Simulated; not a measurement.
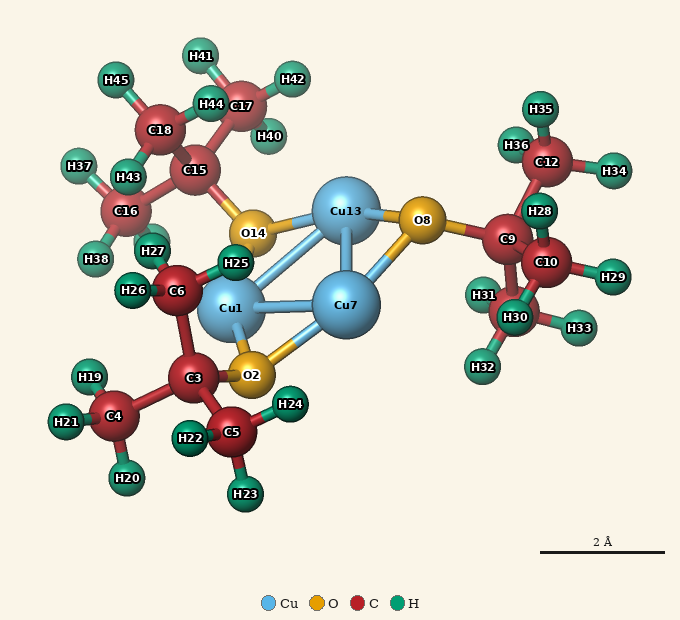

Figure 1. The structure (ball-and-stick view, seen at a tilt; atoms are numbered from 1 in the order of the input). Sticks mark near contacts. Bond lengths as drawn: Cu–Cu 2.47 Å, Cu–O 1.91 Å, C–C 1.53 to 1.54 Å, C–H 1.11 Å and C–O 1.44 Å.

## Single-point calculation, with input and output: C₁₂H₂₇Cu₃O₃ (charge +1)

- system: C₁₂H₂₇Cu₃O₃ ((CuOtBu)3 ring), charge +1, multiplicity 3
- method: UKS LC-wPBE/def2-mTZVPP

The geometry comes from this level: PBE-D4/def2-SVP.

Input file
```yaml
crystal:
  periodic: [false, false, false]
  atoms:
    - {symbol: Cu, position_ang: [1.034267, -0.570606, -0.845955]}
    - {symbol: O, position_ang: [0.209457, 0.585167, -2.127443]}
    - {symbol: C, position_ang: [0.871852, 1.776444, -2.580763]}
    - {symbol: C, position_ang: [2.140284, 1.336612, -3.324328]}
    - {symbol: C, position_ang: [-0.099214, 2.502148, -3.521837]}
    - {symbol: C, position_ang: [1.230464, 2.671145, -1.384545]}
    - {symbol: Cu, position_ang: [-1.108904, 0.654974, -0.742776]}
    - {symbol: O, position_ang: [-1.978841, 0.286221, 0.919853]}
    - {symbol: C, position_ang: [-3.301770, -0.275862, 0.950148]}
    - {symbol: C, position_ang: [-4.265801, 0.806158, 0.445764]}
    - {symbol: C, position_ang: [-3.366260, -1.519073, 0.050488]}
    - {symbol: C, position_ang: [-3.599666, -0.649451, 2.408422]}
    - {symbol: Cu, position_ang: [-0.444451, -0.839484, 1.112585]}
    - {symbol: O, position_ang: [1.201866, -1.709768, 0.682065]}
    - {symbol: C, position_ang: [2.341818, -1.628776, 1.551246]}
    - {symbol: C, position_ang: [3.496207, -2.356652, 0.848960]}
    - {symbol: C, position_ang: [1.964922, -2.326203, 2.865354]}
    - {symbol: C, position_ang: [2.707732, -0.158820, 1.805706]}
    - {symbol: H, position_ang: [2.804122, 0.779171, -2.628955]}
    - {symbol: H, position_ang: [1.877954, 0.660759, -4.162246]}
    - {symbol: H, position_ang: [2.704662, 2.201295, -3.728504]}
    - {symbol: H, position_ang: [0.344464, 3.430615, -3.934819]}
    - {symbol: H, position_ang: [-0.383408, 1.839342, -4.362885]}
    - {symbol: H, position_ang: [-1.023592, 2.771551, -2.969334]}
    - {symbol: H, position_ang: [0.307653, 2.950047, -0.830850]}
    - {symbol: H, position_ang: [1.742278, 3.604509, -1.697952]}
    - {symbol: H, position_ang: [1.896597, 2.126200, -0.682881]}
    - {symbol: H, position_ang: [-4.185504, 1.714125, 1.075687]}
    - {symbol: H, position_ang: [-5.318604, 0.458367, 0.456120]}
    - {symbol: H, position_ang: [-3.999918, 1.085818, -0.595843]}
    - {symbol: H, position_ang: [-2.635860, -2.279955, 0.401320]}
    - {symbol: H, position_ang: [-3.102699, -1.247707, -0.994278]}
    - {symbol: H, position_ang: [-4.374817, -1.981731, 0.046569]}
    - {symbol: H, position_ang: [-4.615112, -1.079231, 2.524890]}
    - {symbol: H, position_ang: [-3.515650, 0.244652, 3.057357]}
    - {symbol: H, position_ang: [-2.859582, -1.399376, 2.759414]}
    - {symbol: H, position_ang: [4.420223, -2.351651, 1.461817]}
    - {symbol: H, position_ang: [3.715656, -1.861045, -0.119910]}
    - {symbol: H, position_ang: [3.214371, -3.407342, 0.639174]}
    - {symbol: H, position_ang: [1.660423, -3.373151, 2.668072]}
    - {symbol: H, position_ang: [2.806649, -2.331183, 3.587142]}
    - {symbol: H, position_ang: [1.105325, -1.800543, 3.333693]}
    - {symbol: H, position_ang: [2.955236, 0.339273, 0.843177]}
    - {symbol: H, position_ang: [1.845734, 0.377254, 2.256802]}
    - {symbol: H, position_ang: [3.579440, -0.054256, 2.484263]}
basis:
  gaussian: {orbitals: def2-mTZVPP, fitting: {mean_field: def2-universal-jkfit}, nuclear_model: gaussian, point_charges: [{charge: 1.00, position_ang: [8.069, -0.676, 0.298]}]}
total_charge: 1
magnetization: {spin_polarized: true, initial_magnetization: 2}
hamiltonian: {xc: {name: LC-wPBE}}
scf: {omitted_lower_state_checks: [starts]}
```

Machine: 2 CPU threads, shared host.

Run as:
```bash
dft run in.yaml --threads 2 --pin off --events-out ev --progress --plain --max-ram 32768MiB --backend cuda --devices 0, --max-vram 18GiB
```

The program's output
```
Error: a molecule whose nuclei and cores have a total charge of 210 cannot have a net charge of 1 together with 2 unpaired electrons
```

What the run reported

| quantity | value |
| --- | --- |
| outcome | refused by the program |

Diagnosis

The input was spoiled on purpose: the charge and multiplicity don't fit the number of electrons. The program refused the input: “a molecule whose nuclei and cores have a total charge of 210 cannot have a net charge of 1 together with 2 unpaired electrons”

Run time: the run behind this (45 atoms in its input) lasted 0.1 s of wall time on one NVIDIA H100 GPU, with 2 threads of AMD EPYC 7R13. The machine and GPU were shared with other jobs. The program was a development build.
